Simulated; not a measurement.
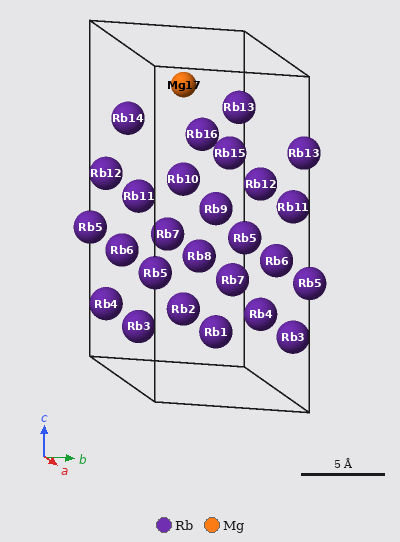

Figure 1. The structure as given in the input (spheres-only view of the cell of the calculation, with the vacuum cut short, seen slightly off an axis; atoms are numbered from 1 in the order of the input). An atom can appear more than once, as a periodic image.

**Rb16Mg: molecular dynamics (part 1 of 3)**

- system: Rb16Mg (slab, 17 atoms in the cell)
- method: DFT PBE, scalar-relativistic, plane waves, PAW, no spin polarisation

The input holds or restrains some coordinates. It belongs to a series of runs on one base structure; here: dynamics from the start. Figures and captions count atoms from 1; the log counts them from 0 in places.

Input
```yaml
accuracy: low
crystal:
  lattice:
    - [11.18, 0.0, 0.0]
    - [5.59, 7.905454, 0.0]
    - [0.0, 0.0, 23.858181]
  atoms:
    - { symbol: Rb, position: [-0.25, 0.5, 0.0419143] }
    - { symbol: Rb, position: [0.25, 0.5, 0.0419143] }
    - { symbol: Rb, position: [-0.25, 1.0, 0.0419143] }
    - { symbol: Rb, position: [0.25, 1.0, 0.0419143] }
    - { symbol: Rb, position: [-0.00121327, 0.00291163, 0.2135729] }
    - { symbol: Rb, position: [0.50167733, -0.00286215, 0.21354036] }
    - { symbol: Rb, position: [0.00717932, 0.50002374, 0.21012655] }
    - { symbol: Rb, position: [0.49361274, 0.5000271, 0.21072196] }
    - { symbol: Rb, position: [-0.24844312, 0.50002482, 0.36677335] }
    - { symbol: Rb, position: [0.24988919, 0.50018047, 0.38409231] }
    - { symbol: Rb, position: [-0.25016806, 1.00139733, 0.38546129] }
    - { symbol: Rb, position: [0.25139803, 0.99883093, 0.3854547] }
    - { symbol: Rb, position: [0.02323243, -0.04440422, 0.55883815] }
    - { symbol: Rb, position: [0.47819404, 0.04561664, 0.55931213] }
    - { symbol: Rb, position: [-0.03750591, 0.50040246, 0.53882547] }
    - { symbol: Rb, position: [0.53955449, 0.50034828, 0.53716014] }
    - { symbol: Mg, position: [0.25191335, 0.50063558, 0.63345534] }
basis:
  ecutwfc: 420.0
kpoints:
  mp_grid: { grid: [2, 2, 1] }
hamiltonian:
  xc: pbe
scf:
  occupations: { method: fermi_dirac, width: 0.1 }
  lower_state_search: "off"
md:
  timestep: 2
  n_steps: 200
  ensemble: nvt_nose_hoover
  temperature: 700.0
  initial_velocities: maxwell_boltzmann
  seed: 912634
  nose_hoover: { tau: 200.0, chain_length: 5 }
  constraints: [{ sites: [0, 1, 2, 3] }]
```

Launched with:
```bash
dft run input.yaml --threads 4 --pin off --max-ram 10240MiB --backend cpu --events-out ev --progress --plain --runs-dir out
```

Output
```
Warning: md: disabling space-group detection — thermal motion breaks the input geometry's symmetry, so no spatial operation reduces the k-mesh or symmetrises the density; time reversal is kept, so that k and −k are solved as one point where they differ and the mesh holds both, and exact exchange and, on two spinor components, a DFT+U term hold to it where the run has them: on two components no moment then forms, and a state that bears one, which a typed moment (crystal.atoms[].spin; refused beside efield: under a hybrid functional) reaches, can lie lower, under hf by electronvolts; crystal.symmetry.detect: false (a key that needs symmetry detection or time reversal refuses this as the deck is read) with time_reversal: false beside it drops time reversal too
Engine: dft, x86_64-unknown-linux-gnu
Pseudopotentials: kind: paw
Pseudopotential: Rb, paw, valence charge 9, recommended cutoff 420 eV (normal), Rb.paw
Pseudopotential: Mg, paw, valence charge 10, recommended cutoff 420 eV (normal), Mg.paw
Functional definition: PBE
  parameter kappa = 0.804
  parameter beta = 0.06672455060314922
  exchange = pbe_x(kappa = kappa, mu = beta*pi^2/3)
  correlation = pbe_c(beta = beta)
Crystal: 17 atoms, lattice volume = 2108.657 Å³
Basis set: ecut = 420 eV, 41151 PW (Γ), exchange–correlation on 150×144×320 points (8 copies of the dense FFT grid, shifted against one another)
Bands: 94, of which v1, the nominal top of the filled ones, is band 77 counted from 1 (76 counted from 0)
Symmetry: 1 space group operations
k-points: 4
Non-local potential: Rb, projectors of the file, l = 0: 3, l = 1: 2, l = 2: 2
Non-local potential: Mg, projectors of the file, l = 0: 3, l = 1: 2, l = 2: 1
PAW form: soft (Blöchl's): semilocal exchange-correlation on the pseudo side does not see the compensation charge
PAW one-centre angular grid: Rb, 110 points (default); XC on 64 Gauss nodes
PAW one-centre angular grid: Mg, 110 points (default); XC on 64 Gauss nodes
Initial density: superposition of atomic densities (neutral atoms: chi_scale 0, normalization atom), corrected by the library's trained network
Initial wavefunctions: pseudopotential atomic-orbital guess
Functional: x = pbe(κ = 0.804, μ = 0.2195149727645171), c = pbe(β = 0.06672455060314922)
SCF iter   1: F=—  HF=-54199.577662 eV  |F-HF|=—  |Δ(HF+E_count)|=         —  Δρ=1.94e-3  dr2=3.55e0  ethr=1.77e-3  ⟨swp⟩=17.8  Hψ=2202  notcnv=0
preconditioner: auto → LDOS  [metal: Δε(μ)=0.074 eV  Ē_g=1.703 eV  σ=0.100 eV  W_gap=0.18  n_scr=202 (ndim 8)  ℏωp=3.4 eV  f_vac=0.277  D(μ)=19.43/eV (n_scr^D=68)  β→1.0]
SCF iter   2: F=—  HF=-54199.435952 eV  |F-HF|=—  |Δ(HF+E_count)|=   1.42e-1  Δρ=5.42e-4  dr2=3.29e-2  ethr=1.77e-3  ⟨swp⟩=2.5  Hψ=442  notcnv=0
SCF iter   3: F=—  HF=-54199.436837 eV  |F-HF|=—  |Δ(HF+E_count)|=   8.85e-4  Δρ=3.16e-4  dr2=9.01e-3  ethr=2.14e-5  ⟨swp⟩=2.2  Hψ=589  notcnv=0
SCF iter   4: F=—  HF=-54199.436519 eV  |F-HF|=—  |Δ(HF+E_count)|=   3.18e-4  Δρ=1.71e-4  dr2=1.41e-3  ethr=5.85e-6  ⟨swp⟩=2.0  Hψ=595  notcnv=0
SCF iter   5: F=—  HF=-54199.436332 eV  |F-HF|=—  |Δ(HF+E_count)|=   1.87e-4  Δρ=3.79e-5  dr2=1.16e-4  ethr=9.17e-7  ⟨swp⟩=2.5  Hψ=723  notcnv=0
SCF iter   6: F=—  HF=-54199.436380 eV  |F-HF|=—  |Δ(HF+E_count)|=   4.87e-5  Δρ=9.91e-6  dr2=1.52e-5  ethr=7.54e-8  ⟨swp⟩=2.8  Hψ=533  notcnv=0
SCF iter   7: F=—  HF=-54199.436822 eV  |F-HF|=—  |Δ(HF+E_count)|=   4.42e-4  Δρ=3.33e-6  dr2=9.69e-7  ethr=9.88e-9  ⟨swp⟩=2.8  Hψ=708  notcnv=0
SCF iter   8: F=—  HF=-54199.436822 eV  |F-HF|=—  |Δ(HF+E_count)|=   4.30e-8  Δρ=1.56e-6  dr2=1.30e-7  ethr=6.29e-10  ⟨swp⟩=2.8  Hψ=665  notcnv=0
SCF iter   9: F=—  HF=-54199.436822 eV  |F-HF|=—  |Δ(HF+E_count)|=   2.55e-9  Δρ=4.64e-7  dr2=2.81e-8  ethr=8.46e-11  ⟨swp⟩=3.5  Hψ=1007  notcnv=0
SCF iter  10: F=-54199.436822 eV  HF=-54199.436822 eV  |F-HF|=1.38e-10  |Δ(HF+E_count)|=  5.53e-10  Δρ=1.24e-7  dr2=8.57e-10  ethr=1.10e-11  ⟨swp⟩=5.0  Hψ=1158  notcnv=0
SCF 1 converged in 10 iterations: F = -54199.436822 eV  dr2 = 8.57e-10
  greatest PAW one-centre occupation: 1.000 electrons in one spin orbital (limit 2), on the Mg atom at site 16 (counted from 0), in its partial waves of l = 0
md step     0: t =     0.00 fs  T =   700.0 K  F+E_penalty+E_count = -54199.43682204 eV  E_kin = 1.176266 eV  conserved = -54198.26055605 eV  (10 SCF iters)
Initial density: handed on by an earlier stage of this run
Initial wavefunctions: those handed on with the density
iter 1 solved again at ethr=1.26e-7 eV; its pass at ethr=3.10e-3 eV (dr2=1.95e-4 eV) is discarded
SCF iter   1: F=—  HF=-54199.436253 eV  |F-HF|=—  |Δ(HF+E_count)|=         —  Δρ=2.05e-5  dr2=4.10e-5  ethr=1.26e-7  ⟨swp⟩=5.8  Hψ=2514  notcnv=0
preconditioner: auto → LDOS  [metal: Δε(μ)=0.016 eV  Ē_g=1.691 eV  σ=0.100 eV  W_gap=0.04  n_scr=202 (ndim 8)  ℏωp=3.4 eV  f_vac=0.280  D(μ)=20.91/eV (n_scr^D=78)  β→1.0]
SCF iter   2: F=—  HF=-54199.436257 eV  |F-HF|=—  |Δ(HF+E_count)|=   3.37e-6  Δρ=1.21e-5  dr2=5.47e-6  ethr=2.66e-8  ⟨swp⟩=2.0  Hψ=563  notcnv=0
SCF iter   3: F=—  HF=-54199.436744 eV  |F-HF|=—  |Δ(HF+E_count)|=   4.88e-4  Δρ=7.38e-6  dr2=2.21e-6  ethr=3.55e-9  ⟨swp⟩=2.2  Hψ=652  notcnv=0
SCF iter   4: F=—  HF=-54199.436744 eV  |F-HF|=—  |Δ(HF+E_count)|=   4.58e-7  Δρ=1.14e-6  dr2=1.03e-7  ethr=1.44e-9  ⟨swp⟩=2.2  Hψ=615  notcnv=0
SCF iter   5: F=-54199.436744 eV  HF=-54199.436744 eV  |F-HF|=1.49e-9  |Δ(HF+E_count)|=   2.89e-8  Δρ=3.34e-7  dr2=1.03e-8  ethr=1.10e-11  ⟨swp⟩=6.0  Hψ=1440  notcnv=0
SCF 2 converged in 5 iterations: F = -54199.436744 eV  dr2 = 1.03e-8
md step     1: t =     2.00 fs  T =   700.0 K  F+E_penalty+E_count = -54199.43674370 eV  E_kin = 1.176188 eV  conserved = -54198.26055617 eV  (5 SCF iters)
[... from here on the SCF iterations and repeated set-up lines of each step are left out, up to the last step ...]
SCF 3 converged in 5 iterations: F = -54199.436361 eV  dr2 = 1.05e-8
md step     2: t =     4.00 fs  T =   699.7 K  F+E_penalty+E_count = -54199.43636067 eV  E_kin = 1.175804 eV  conserved = -54198.26055632 eV  (5 SCF iters)
md step     3: t =     6.00 fs  T =   699.3 K  F+E_penalty+E_count = -54199.43567201 eV  E_kin = 1.175116 eV  conserved = -54198.26055646 eV  (5 SCF iters)
md step     4: t =     8.00 fs  T =   698.7 K  F+E_penalty+E_count = -54199.43467707 eV  E_kin = 1.174121 eV  conserved = -54198.26055657 eV  (5 SCF iters)
md step     5: t =    10.00 fs  T =   697.9 K  F+E_penalty+E_count = -54199.43337546 eV  E_kin = 1.172820 eV  conserved = -54198.26055663 eV  (2 SCF iters)
md step     6: t =    12.00 fs  T =   697.0 K  F+E_penalty+E_count = -54199.43176709 eV  E_kin = 1.171213 eV  conserved = -54198.26055662 eV  (2 SCF iters)
md step     7: t =    14.00 fs  T =   695.9 K  F+E_penalty+E_count = -54199.42985220 eV  E_kin = 1.169301 eV  conserved = -54198.26055660 eV  (3 SCF iters)
md step     8: t =    16.00 fs  T =   694.5 K  F+E_penalty+E_count = -54199.42763127 eV  E_kin = 1.167084 eV  conserved = -54198.26055660 eV  (2 SCF iters)
md step     9: t =    18.00 fs  T =   693.0 K  F+E_penalty+E_count = -54199.42510514 eV  E_kin = 1.164563 eV  conserved = -54198.26055657 eV  (2 SCF iters)
md step    10: t =    20.00 fs  T =   691.4 K  F+E_penalty+E_count = -54199.42227492 eV  E_kin = 1.161741 eV  conserved = -54198.26055654 eV  (5 SCF iters)
md step    11: t =    22.00 fs  T =   689.5 K  F+E_penalty+E_count = -54199.41914205 eV  E_kin = 1.158619 eV  conserved = -54198.26055647 eV  (3 SCF iters)
md step    12: t =    24.00 fs  T =   687.5 K  F+E_penalty+E_count = -54199.41570827 eV  E_kin = 1.155200 eV  conserved = -54198.26055636 eV  (2 SCF iters)
md step    13: t =    26.00 fs  T =   685.3 K  F+E_penalty+E_count = -54199.41197563 eV  E_kin = 1.151486 eV  conserved = -54198.26055626 eV  (3 SCF iters)
md step    14: t =    28.00 fs  T =   682.9 K  F+E_penalty+E_count = -54199.40794651 eV  E_kin = 1.147480 eV  conserved = -54198.26055613 eV  (2 SCF iters)
md step    15: t =    30.00 fs  T =   680.3 K  F+E_penalty+E_count = -54199.40362360 eV  E_kin = 1.143186 eV  conserved = -54198.26055599 eV  (2 SCF iters)
md step    16: t =    32.00 fs  T =   677.6 K  F+E_penalty+E_count = -54199.39900992 eV  E_kin = 1.138608 eV  conserved = -54198.26055582 eV  (2 SCF iters)
md step    17: t =    34.00 fs  T =   674.7 K  F+E_penalty+E_count = -54199.39410880 eV  E_kin = 1.133750 eV  conserved = -54198.26055561 eV  (3 SCF iters)
md step    18: t =    36.00 fs  T =   671.6 K  F+E_penalty+E_count = -54199.38892387 eV  E_kin = 1.128615 eV  conserved = -54198.26055539 eV  (2 SCF iters)
md step    19: t =    38.00 fs  T =   668.4 K  F+E_penalty+E_count = -54199.38345910 eV  E_kin = 1.123210 eV  conserved = -54198.26055514 eV  (2 SCF iters)
md step    20: t =    40.00 fs  T =   665.1 K  F+E_penalty+E_count = -54199.37771876 eV  E_kin = 1.117540 eV  conserved = -54198.26055490 eV  (5 SCF iters)
md step    21: t =    42.00 fs  T =   661.5 K  F+E_penalty+E_count = -54199.37170742 eV  E_kin = 1.111609 eV  conserved = -54198.26055465 eV  (3 SCF iters)
md step    22: t =    44.00 fs  T =   657.8 K  F+E_penalty+E_count = -54199.36542998 eV  E_kin = 1.105424 eV  conserved = -54198.26055433 eV  (2 SCF iters)
md step    23: t =    46.00 fs  T =   654.0 K  F+E_penalty+E_count = -54199.35889161 eV  E_kin = 1.098991 eV  conserved = -54198.26055400 eV  (3 SCF iters)
md step    24: t =    48.00 fs  T =   650.0 K  F+E_penalty+E_count = -54199.35209777 eV  E_kin = 1.092317 eV  conserved = -54198.26055364 eV  (2 SCF iters)
md step    25: t =    50.00 fs  T =   645.9 K  F+E_penalty+E_count = -54199.34505422 eV  E_kin = 1.085408 eV  conserved = -54198.26055328 eV  (2 SCF iters)
md step    26: t =    52.00 fs  T =   641.7 K  F+E_penalty+E_count = -54199.33776702 eV  E_kin = 1.078272 eV  conserved = -54198.26055292 eV  (3 SCF iters)
md step    27: t =    54.00 fs  T =   637.3 K  F+E_penalty+E_count = -54199.33024247 eV  E_kin = 1.070916 eV  conserved = -54198.26055252 eV  (2 SCF iters)
md step    28: t =    56.00 fs  T =   632.8 K  F+E_penalty+E_count = -54199.32248715 eV  E_kin = 1.063347 eV  conserved = -54198.26055211 eV  (2 SCF iters)
md step    29: t =    58.00 fs  T =   628.2 K  F+E_penalty+E_count = -54199.31450789 eV  E_kin = 1.055574 eV  conserved = -54198.26055169 eV  (2 SCF iters)
md step    30: t =    60.00 fs  T =   623.4 K  F+E_penalty+E_count = -54199.30631177 eV  E_kin = 1.047605 eV  conserved = -54198.26055129 eV  (5 SCF iters)
md step    31: t =    62.00 fs  T =   618.6 K  F+E_penalty+E_count = -54199.29790609 eV  E_kin = 1.039449 eV  conserved = -54198.26055086 eV  (3 SCF iters)
md step    32: t =    64.00 fs  T =   613.6 K  F+E_penalty+E_count = -54199.28929837 eV  E_kin = 1.031113 eV  conserved = -54198.26055037 eV  (2 SCF iters)
md step    33: t =    66.00 fs  T =   608.6 K  F+E_penalty+E_count = -54199.28049634 eV  E_kin = 1.022607 eV  conserved = -54198.26054988 eV  (2 SCF iters)
md step    34: t =    68.00 fs  T =   603.4 K  F+E_penalty+E_count = -54199.27150795 eV  E_kin = 1.013939 eV  conserved = -54198.26054941 eV  (3 SCF iters)
md step    35: t =    70.00 fs  T =   598.2 K  F+E_penalty+E_count = -54199.26234129 eV  E_kin = 1.005120 eV  conserved = -54198.26054893 eV  (2 SCF iters)
md step    36: t =    72.00 fs  T =   592.8 K  F+E_penalty+E_count = -54199.25300465 eV  E_kin = 0.996158 eV  conserved = -54198.26054842 eV  (2 SCF iters)
md step    37: t =    74.00 fs  T =   587.4 K  F+E_penalty+E_count = -54199.24350648 eV  E_kin = 0.987064 eV  conserved = -54198.26054789 eV  (3 SCF iters)
md step    38: t =    76.00 fs  T =   581.9 K  F+E_penalty+E_count = -54199.23385534 eV  E_kin = 0.977845 eV  conserved = -54198.26054735 eV  (2 SCF iters)
md step    39: t =    78.00 fs  T =   576.4 K  F+E_penalty+E_count = -54199.22405995 eV  E_kin = 0.968513 eV  conserved = -54198.26054681 eV  (2 SCF iters)
md step    40: t =    80.00 fs  T =   570.8 K  F+E_penalty+E_count = -54199.21412913 eV  E_kin = 0.959077 eV  conserved = -54198.26054629 eV  (5 SCF iters)
md step    41: t =    82.00 fs  T =   565.1 K  F+E_penalty+E_count = -54199.20407180 eV  E_kin = 0.949547 eV  conserved = -54198.26054574 eV  (3 SCF iters)
md step    42: t =    84.00 fs  T =   559.4 K  F+E_penalty+E_count = -54199.19389696 eV  E_kin = 0.939933 eV  conserved = -54198.26054516 eV  (2 SCF iters)
md step    43: t =    86.00 fs  T =   553.6 K  F+E_penalty+E_count = -54199.18361369 eV  E_kin = 0.930245 eV  conserved = -54198.26054458 eV  (3 SCF iters)
md step    44: t =    88.00 fs  T =   547.8 K  F+E_penalty+E_count = -54199.17323109 eV  E_kin = 0.920493 eV  conserved = -54198.26054401 eV  (2 SCF iters)
md step    45: t =    90.00 fs  T =   542.0 K  F+E_penalty+E_count = -54199.16275833 eV  E_kin = 0.910687 eV  conserved = -54198.26054346 eV  (2 SCF iters)
md step    46: t =    92.00 fs  T =   536.1 K  F+E_penalty+E_count = -54199.15220458 eV  E_kin = 0.900837 eV  conserved = -54198.26054288 eV  (3 SCF iters)
md step    47: t =    94.00 fs  T =   530.2 K  F+E_penalty+E_count = -54199.14157906 eV  E_kin = 0.890953 eV  conserved = -54198.26054229 eV  (2 SCF iters)
md step    48: t =    96.00 fs  T =   524.3 K  F+E_penalty+E_count = -54199.13089094 eV  E_kin = 0.881045 eV  conserved = -54198.26054170 eV  (2 SCF iters)
md step    49: t =    98.00 fs  T =   518.4 K  F+E_penalty+E_count = -54199.12014940 eV  E_kin = 0.871123 eV  conserved = -54198.26054113 eV  (2 SCF iters)
md step    50: t =   100.00 fs  T =   512.5 K  F+E_penalty+E_count = -54199.10936358 eV  E_kin = 0.861197 eV  conserved = -54198.26054057 eV  (5 SCF iters)
md step    51: t =   102.00 fs  T =   506.6 K  F+E_penalty+E_count = -54199.09854260 eV  E_kin = 0.851276 eV  conserved = -54198.26053999 eV  (3 SCF iters)
md step    52: t =   104.00 fs  T =   500.7 K  F+E_penalty+E_count = -54199.08769549 eV  E_kin = 0.841370 eV  conserved = -54198.26053938 eV  (2 SCF iters)
md step    53: t =   106.00 fs  T =   494.8 K  F+E_penalty+E_count = -54199.07683125 eV  E_kin = 0.831490 eV  conserved = -54198.26053879 eV  (3 SCF iters)
md step    54: t =   108.00 fs  T =   489.0 K  F+E_penalty+E_count = -54199.06595876 eV  E_kin = 0.821643 eV  conserved = -54198.26053822 eV  (2 SCF iters)
md step    55: t =   110.00 fs  T =   483.1 K  F+E_penalty+E_count = -54199.05508687 eV  E_kin = 0.811841 eV  conserved = -54198.26053767 eV  (2 SCF iters)
md step    56: t =   112.00 fs  T =   477.3 K  F+E_penalty+E_count = -54199.04422426 eV  E_kin = 0.802091 eV  conserved = -54198.26053712 eV  (3 SCF iters)
md step    57: t =   114.00 fs  T =   471.6 K  F+E_penalty+E_count = -54199.03337956 eV  E_kin = 0.792403 eV  conserved = -54198.26053655 eV  (2 SCF iters)
md step    58: t =   116.00 fs  T =   465.8 K  F+E_penalty+E_count = -54199.02256125 eV  E_kin = 0.782786 eV  conserved = -54198.26053600 eV  (2 SCF iters)
md step    59: t =   118.00 fs  T =   460.2 K  F+E_penalty+E_count = -54199.01177770 eV  E_kin = 0.773250 eV  conserved = -54198.26053546 eV  (2 SCF iters)
md step    60: t =   120.00 fs  T =   454.5 K  F+E_penalty+E_count = -54199.00103715 eV  E_kin = 0.763801 eV  conserved = -54198.26053495 eV  (5 SCF iters)
md step    61: t =   122.00 fs  T =   449.0 K  F+E_penalty+E_count = -54198.99034768 eV  E_kin = 0.754450 eV  conserved = -54198.26053442 eV  (3 SCF iters)
md step    62: t =   124.00 fs  T =   443.5 K  F+E_penalty+E_count = -54198.97971725 eV  E_kin = 0.745204 eV  conserved = -54198.26053386 eV  (2 SCF iters)
md step    63: t =   126.00 fs  T =   438.0 K  F+E_penalty+E_count = -54198.96915364 eV  E_kin = 0.736071 eV  conserved = -54198.26053334 eV  (3 SCF iters)
```

The PBE dynamics run behind this (17 atoms in its input) took 21 min on 4 threads of Intel Xeon Platinum 8488C (Sapphire Rapids), with a peak memory of 4.3 GiB. The host was shared, and the program was a development build.
